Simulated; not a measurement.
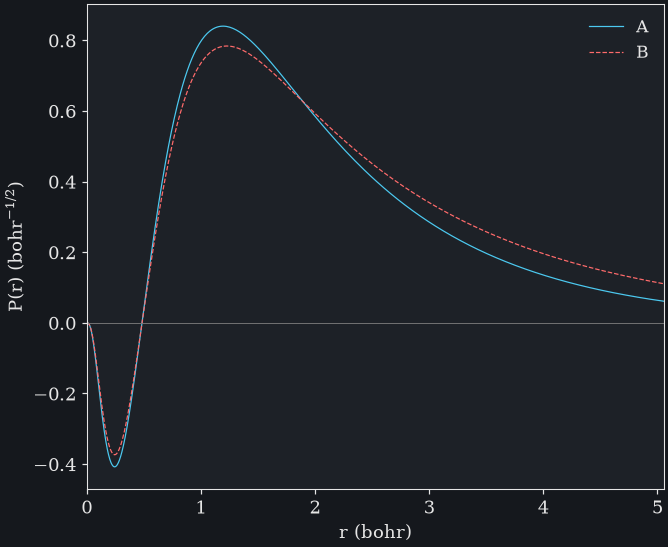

Atomic ruthenium (Ru) was computed in two configurations: [Kr] 4d6 5s2; [Kr] 4d8. Computed with the in-house radial solver: scalar-relativistic Kohn-Sham, r2SCAN, spin-unpolarised, spherical densities, finite nucleus.

The plot shows P(r) = r R(r) of the 4d orbital in both runs (large components where relativistic).

Question: Which curve belongs to which run?

Answer: A is [Kr] 4d6 5s2 (⟨r⟩ = 1.60 bohr, eigenvalue −7.83 eV); B is [Kr] 4d8 (⟨r⟩ = 1.81 bohr, eigenvalue −3.05 eV). The orbital is smaller where the other electrons screen the nucleus less.

Run times: two timed runs behind this took 0.11 s of wall time each, on one thread (processor not recorded).
